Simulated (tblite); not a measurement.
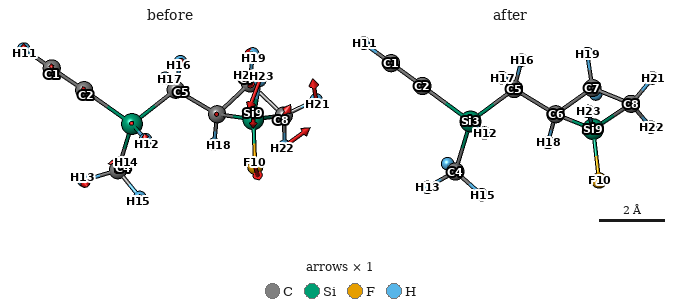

The structure of C₇H₁₃FSi₂ before (left) and after (right) a relaxation, at one scale. The red arrows give the displacements, at their true length.

A ball-and-stick model, seen at a tilt.

The calculation used GFN2-xTB geometry optimisation, gas phase (tblite 0.8.0). 

What changed between the two?

Answer. The energy falls by 1.395 eV in 111 geometry steps. H23 moves most after the best rigid fit: 1.11 Å. Largest moves by element: H 1.11 Å, F 0.76 Å, C 0.48 Å, Si 0.32 Å. Some distances before and after: C6–Si9 1.838 → 1.910 Å, Si3–C4 1.849 → 1.901 Å, Si9–F10 1.661 → 1.621 Å, C4–H14 1.126 → 1.087 Å. Bond angles that change, for instance: F10–Si9–H23 117.9° → 103.6°, C6–C7–C8 86.6° → 99.9°, C8–Si9–H23 110.9° → 121.7°. Among other motions, torsion angles change about C6–C7 by about 30°, C7–C8 by about 30°, C8–Si9 by about 30°. The run took 2.2 s on 1 thread of Arm Neoverse N1 (shared host).
